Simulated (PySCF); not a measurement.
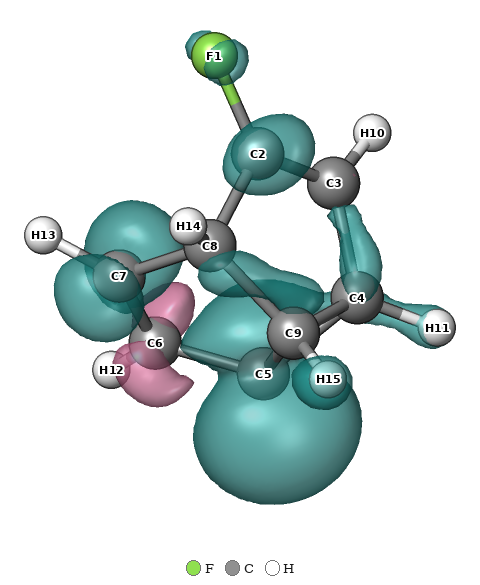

Figure. C8H6F (doublet). Isosurfaces of the spin density at +0.02 (teal) and −0.02 e/Å³ (pink), seen at a tilt.

Geometry: GFN2-xTB.

All numbers below come from UKS B3LYP, pcH-1 on C F H, non-relativistic, mean-field spin-orbit, GIAO (PySCF).

```xyz
15

F     0.4926    2.5807   -0.1124
C     0.5868    1.2516    0.0418
C     1.4139    0.4401   -0.6191
C     1.1861   -0.9430   -0.1752
C    -0.2239   -1.4677   -0.3131
C    -1.3358   -0.7319   -0.8448
C    -1.5434    0.3687   -0.0974
C    -0.4247    0.5303    0.9111
C     0.1958   -0.8675    0.9762
H     2.1376    0.7305   -1.3571
H     2.0033   -1.6480   -0.1748
H    -1.8959   -1.0274   -1.7129
H    -2.2582    1.1495   -0.2910
H    -0.6786    1.0324    1.8413
H     0.3399   -1.3903    1.9056
```

### Describe the spin distribution.

The unpaired spin (1 electron) lies mostly on C5 (about 0.7) and C7 (about 0.1), in electrons by Hirshfeld's partition.

The PySCF run behind this (15 atoms in its input) needed 2.9 min (wall time) on one thread of Intel Xeon at 2.5 GHz, with a peak memory of 1 GiB. The host was shared with other jobs.
